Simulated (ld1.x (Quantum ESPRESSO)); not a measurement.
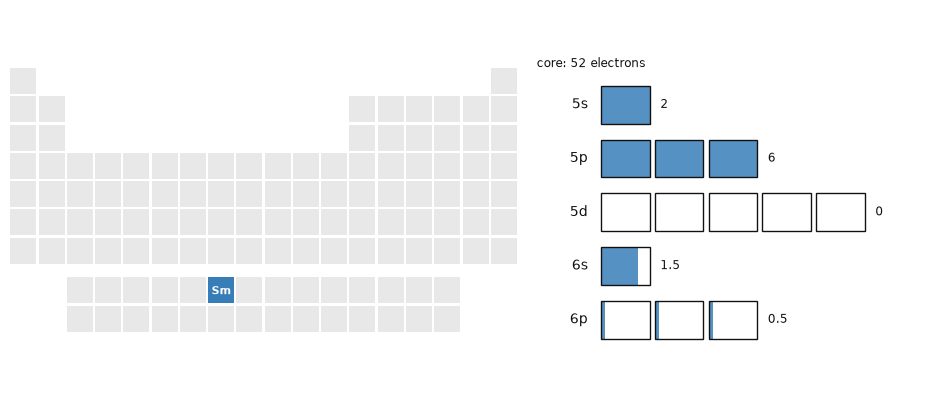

*Left, the place of samarium in the periodic table; right, the valence shells of the reference configuration: a box for each of the 2l + 1 orbitals, shaded by the share of the shell that is filled, with the electron count at the right.*

## Run report: Sm, pseudopotential generation

System: samarium (Sm, Z = 62), core [Kr] 4d10 4f6, reference valence 5s2 5p6 5d0 6s1.5 6p0.5, valence charge 10.
Method: ultrasoft potential, LDA (PZ), fully relativistic, made with ld1.x (Quantum ESPRESSO) 7.5.

## Input file
```
 &input
   title='Sm', zed=62., rel=2, dft='PZ', iswitch=3,
   config='[Xe] 4f6 5d0 6s1.5 6p0.5', rel_dist='average',
   nld=5, rlderiv=3.10, eminld=-5.0, emaxld=5.0, deld=0.02
 /
 &inputp
   pseudotype=3, tm=.true., lloc=-2, rcloc=1.95,
   nlcc=.false.,
   which_augfun='PSQ', rmatch_augfun_nc=.true.,
   file_pseudopw='Sm.UPF', file_wfcaegen='ae.wfc', file_wfcncgen='nc.wfc', file_beta='beta', file_chi='chi', file_wfcusgen='us.wfc'
 /
6
5S  1  0   2.00   0.00  1.80  2.05  0.0
6S  2  0   1.50   0.00  1.80  2.05  0.0
5P  2  1   6.00   0.00  2.20  2.50  0.0
6P  3  1   0.50   0.00  2.20  2.50  0.0
5D  3  2   0.00   0.00  2.60  2.85  0.0
5D  3  2   0.00   0.20  2.60  2.85  0.0
 &test
   configts(1)='5s2 5p6 5d0 6s1.5 6p0.5'
 /
```

Launched with:
```bash
ld1.x < Sm.in > Sm.out
```

## Log
```
     Program LD1 v.7.5
 classical turning point too close to mesh           4           3           3
 classical turning point too close to mesh           4           3          -4
     --------------------------- All-electron run ----------------------------

     Sm
     dirac relativistic calculation

     atomic number is 62.00
     dft =PZ   lsd =0 sic =0 latt =0  beta=0.20 tr2=1.0E-14
     Exchange-correlation= PZ
                           (   1   1   0   0   0   0   0)
     mesh =1259 r(mesh) =  99.27220 a.u. xmin = -7.00 dx = 0.01250
     1 Ry =  13.60569312 eV, c = 137.03599908

     n l j   nl                  e(Ry)          e(Ha)          e(eV)
     Spin orbit split results
     1 0 0.5 1S 1( 2.00)     -3424.2552     -1712.1276    -46589.3648
     2 0 0.5 2S 1( 2.00)      -559.4128      -279.7064     -7611.1984
     2 1 0.5 2P 1( 2.00)      -530.4414      -265.2207     -7217.0224
     2 1 1.5 2P 1( 4.00)      -486.1849      -243.0925     -6614.8826
     3 0 0.5 3S 1( 2.00)      -122.5623       -61.2811     -1667.5447
     3 1 0.5 3P 1( 2.00)      -110.0724       -55.0362     -1497.6115
     3 1 1.5 3P 1( 4.00)      -101.1152       -50.5576     -1375.7429
     4 0 0.5 4S 1( 2.00)       -24.3553       -12.1777      -331.3712
     4 1 0.5 4P 1( 2.00)       -19.5686        -9.7843      -266.2438
     4 1 1.5 4P 1( 4.00)       -17.5902        -8.7951      -239.3268
     3 2 1.5 3D 1( 4.00)       -79.3823       -39.6912     -1080.0515
     3 2 2.5 3D 1( 6.00)       -77.4349       -38.7175     -1053.5559
     5 0 0.5 5S 1( 2.00)        -3.2337        -1.6168       -43.9961
     5 1 0.5 5P 1( 2.00)        -1.9476        -0.9738       -26.4981
     5 1 1.5 5P 1( 4.00)        -1.6846        -0.8423       -22.9196
     4 2 1.5 4D 1( 4.00)        -9.7013        -4.8507      -131.9935
     4 2 2.5 4D 1( 6.00)        -9.3480        -4.6740      -127.1865
     4 3 2.5 4F 1( 2.57)        -0.2663        -0.1332        -3.6234
     4 3 3.5 4F 1( 3.43)        -0.2264        -0.1132        -3.0804
     5 2 1.5 5D 1( 0.00)        -0.1810        -0.0905        -2.4631
     5 2 2.5 5D 1( 0.00)        -0.1669        -0.0834        -2.2702
     6 0 0.5 6S 1( 1.50)        -0.3023        -0.1511        -4.1129
     6 1 0.5 6P 1( 0.17)        -0.1266        -0.0633        -1.7220
     6 1 1.5 6P 1( 0.33)        -0.1111        -0.0556        -1.5121
     Averaged results
     1 0     1S 1( 2.00)     -3424.2552     -1712.1276    -46589.3648
     2 0     2S 1( 2.00)      -559.4128      -279.7064     -7611.1984
     2 1     2P 1( 6.00)      -500.9371      -250.4685     -6815.5959
     3 0     3S 1( 2.00)      -122.5623       -61.2811     -1667.5447
     3 1     3P 1( 6.00)      -104.1010       -52.0505     -1416.3658
     4 0     4S 1( 2.00)       -24.3553       -12.1777      -331.3712
     4 1     4P 1( 6.00)       -18.2496        -9.1248      -248.2991
     3 2     3D 1(10.00)       -78.2139       -39.1069     -1064.1541
     5 0     5S 1( 2.00)        -3.2337        -1.6168       -43.9961
     5 1     5P 1( 6.00)        -1.7722        -0.8861       -24.1125
     4 2     4D 1(10.00)        -9.4894        -4.7447      -129.1093
     4 3     4F 1( 6.00)        -0.2435        -0.1218        -3.3131
     5 2     5D 1( 0.00)        -0.1725        -0.0863        -2.3474
     6 0     6S 1( 1.50)        -0.3023        -0.1511        -4.1129
     6 1     6P 1( 0.50)        -0.1163        -0.0581        -1.5821

     final scf error:  6.8E-15 reached in  35 iterations

     Etot =  -20854.471604 Ry,  -10427.235802 Ha, -283739.540887 eV

     Ekin =   22609.501109 Ry,   11304.750554 Ha,  307617.933750 eV
     Encl =  -51113.084003 Ry,  -25556.542001 Ha, -695428.935514 eV
     Eh   =    8107.215493 Ry,    4053.607746 Ha,  110304.286079 eV
     Exc  =    -458.104203 Ry,    -229.052101 Ha,   -6232.825202 eV

     normalization and overlap integrals

     s(1S/1S) =  1.000000  <r> =   0.0228  <r2> =    0.0007  r(max) =   0.0146
     s(2S/2S) =  1.000000  <r> =   0.0966  <r2> =    0.0111  r(max) =   0.0819
     s(2P/2P) =  1.000000  <r> =   0.0808  <r2> =    0.0081  r(max) =   0.0630
     s(2P/2P) =  1.000000  <r> =   0.0874  <r2> =    0.0093  r(max) =   0.0679
     s(3S/3S) =  1.000000  <r> =   0.2548  <r2> =    0.0743  r(max) =   0.2341
     s(3P/3P) =  1.000000  <r> =   0.2444  <r2> =    0.0695  r(max) =   0.2199
     s(3P/3P) =  1.000000  <r> =   0.2572  <r2> =    0.0767  r(max) =   0.2341
     s(4S/4S) =  1.000000  <r> =   0.5794  <r2> =    0.3793  r(max) =   0.5408
     s(4P/4P) =  1.000000  <r> =   0.5934  <r2> =    0.4010  r(max) =   0.5476
     s(4P/4P) =  1.000000  <r> =   0.6227  <r2> =    0.4413  r(max) =   0.5686
     s(3D/3D) =  1.000000  <r> =   0.2287  <r2> =    0.0616  r(max) =   0.1869
     s(3D/3D) =  1.000000  <r> =   0.2327  <r2> =    0.0637  r(max) =   0.1893
     s(5S/5S) =  1.000000  <r> =   1.4093  <r2> =    2.2375  r(max) =   1.2654
     s(5P/5P) =  1.000000  <r> =   1.5941  <r2> =    2.8929  r(max) =   1.3811
     s(5P/5P) =  1.000000  <r> =   1.6936  <r2> =    3.2687  r(max) =   1.4519
     s(4D/4D) =  1.000000  <r> =   0.6651  <r2> =    0.5139  r(max) =   0.5830
     s(4D/4D) =  1.000000  <r> =   0.6755  <r2> =    0.5301  r(max) =   0.5903
     s(4F/4F) =  1.000000  <r> =   1.0033  <r2> =    1.4083  r(max) =   0.6129
     s(4F/4F) =  1.000000  <r> =   1.0250  <r2> =    1.4865  r(max) =   0.6129
     s(5D/5D) =  1.000000  <r> =   3.1194  <r2> =   12.0994  r(max) =   2.1391
     s(5D/5D) =  1.000000  <r> =   3.2310  <r2> =   13.0067  r(max) =   2.1932
     s(6S/6S) =  1.000000  <r> =   4.2108  <r2> =   20.1570  r(max) =   3.5711
     s(6P/6P) =  1.000000  <r> =   5.6406  <r2> =   36.5220  r(max) =   4.7014
     s(6P/6P) =  1.000000  <r> =   5.9843  <r2> =   41.0609  r(max) =   5.0046

     ------------------------ End of All-electron run ------------------------

     --------------------- Generating US pseudopotential ---------------------

      Generating local potential from pseudized AE potential:
      Matching radius rcloc =   1.9500
      Enforcing V''(0)=0 (lloc=-2)

      Local pseudo, rcloc= 1.960 Estimated cut-off energy=     8.29 Ry

     Fully relativistic calculation: |psi|^2

     Wfc 5S LC norm =  0.99975736 SC norm =  0.00024260 missing  0.00000004

     Wfc 6S LC norm =  0.99997321 SC norm =  0.00002504 missing  0.00000175

     Wfc 5P LC norm =  0.99981051 SC norm =  0.00018942 missing  0.00000007

     Wfc 5P LC norm =  0.99983135 SC norm =  0.00016831 missing  0.00000034

     Wfc 6P LC norm =  0.99998580 SC norm =  0.00001366 missing  0.00000054

     Wfc 6P LC norm =  0.99998732 SC norm =  0.00001056 missing  0.00000213

     Wfc 5D LC norm =  0.99994709 SC norm =  0.00005281 missing  0.00000010

     Wfc 5D LC norm =  0.99995064 SC norm =  0.00004537 missing  0.00000399
      Wfc-us  5S rcutus= 2.060  Estimated cut-off energy=    12.65 Ry
      Wfc-us  6S rcutus= 2.060  Estimated cut-off energy=    24.68 Ry
      Wfc-us  5P rcutus= 2.516  Estimated cut-off energy=    13.47 Ry
      Wfc-us  5P rcutus= 2.516  Estimated cut-off energy=    13.31 Ry
      Wfc-us  6P rcutus= 2.516  Estimated cut-off energy=    24.91 Ry
      Wfc-us  6P rcutus= 2.516  Estimated cut-off energy=    24.13 Ry
      Wfc-us  5D rcutus= 2.852  Estimated cut-off energy=    13.95 Ry
      Wfc-us  5D rcutus= 2.852  Estimated cut-off energy=    13.91 Ry
      Wfc-us  5D rcutus= 2.852  Estimated cut-off energy=    15.42 Ry
      Wfc-us  5D rcutus= 2.852  Estimated cut-off energy=    15.23 Ry

     Q pseudized with Bessel functions
     Expected ecutrho=     164.3479 due to l1=  1   l2=  2

 %%%%%%%%%%%%%%%%%%%%%%%%%%%%%%%%%%%%%%%%%%%%%%%%%%%%%%%%%%%%%%%%%%%%%%%%%%%%%%
     Error in routine chargeps (1):
     negative rho
 %%%%%%%%%%%%%%%%%%%%%%%%%%%%%%%%%%%%%%%%%%%%%%%%%%%%%%%%%%%%%%%%%%%%%%%%%%%%%%

     stopping ...
```

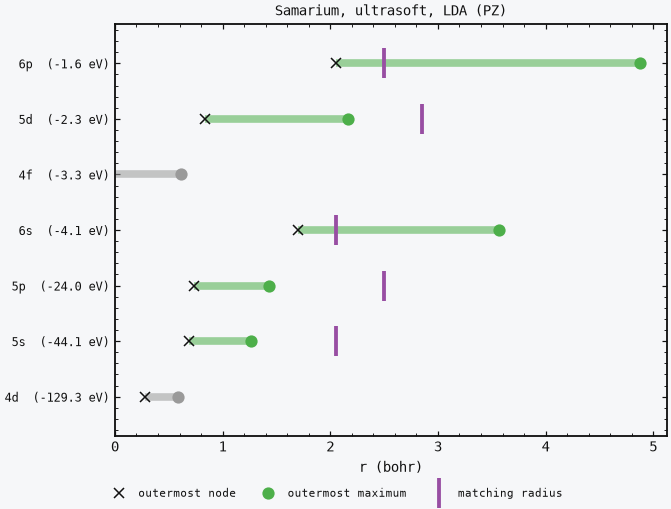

*Outer shells of the all-electron reference atom: each bar runs from the outermost node (or the nucleus) to the outermost maximum of u(r); the tick is the radius chosen for the pseudo-wave. Shells without a tick have no pseudo-wave of their own. Levels, nodes and maxima are from ld1.x, scalar-relativistic.*

- Radii against the shells: 5s: 2.05 bohr, outside the maximum; 5p: 2.50 bohr, outside the maximum; 6s: 2.05 bohr, between node and maximum; 5d: 2.85 bohr, outside the maximum; 6p: 2.50 bohr, between node and maximum.

## What the run reported

- outcome: ended with an error
- hardware: 1 CPU thread, shared host

## Diagnosis

The generator stopped with the message “chargeps: negative rho”. In words: the spherical valence density built from the smooth waves and the augmentation charge turned negative at some radius. The open f shell is frozen into the core, so the potential fits one valence alone and carries no f magnetism.

Time and hardware: the run behind this lasted 0.23 s of wall time on one thread (processor not recorded).
